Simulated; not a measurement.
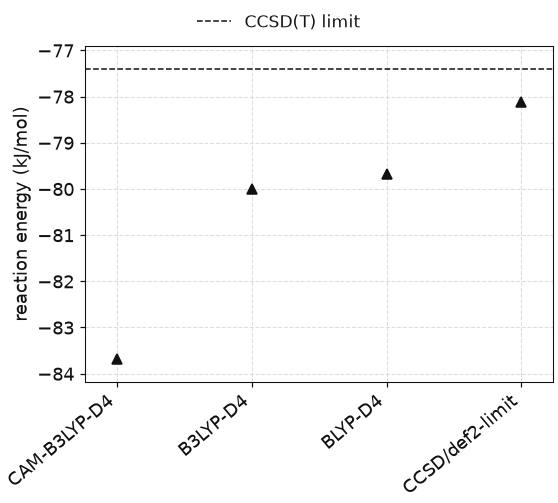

Electronic reaction energy of YN₂H₄F ([NH2][Y]([NH2])[F]) + H₂O (O) → YNH₃OF ([NH2][Y]([OH])[F]) + NH₃ (N) (SMILES in brackets) at several levels (functionals in def2-TZVPP unless a basis is named), isolated molecules at PBE0-D4 triple-zeta geometries, minima by their frequencies, no zero-point or thermal terms. The line is frozen-core CCSD(T) at the basis limit (MP2 extrapolated from triple and quadruple zeta, plus CCSD(T) less MP2 in a smaller set). Core potentials past Kr.

Which level comes closest to the line (CCSD(T) limit), and which misses most?

Closest CCSD/def2-limit (−78.1 kJ/mol), against −77.4 kJ/mol; farthest CAM-B3LYP-D4 (−83.7 kJ/mol).

What range do the values span, the line included?

From −83.7 kJ/mol (CAM-B3LYP-D4) to −77.4 kJ/mol (CCSD(T) limit).

Caveats: outer-core shells are correlated without core-valence functions, which makes the correlated values less sure.
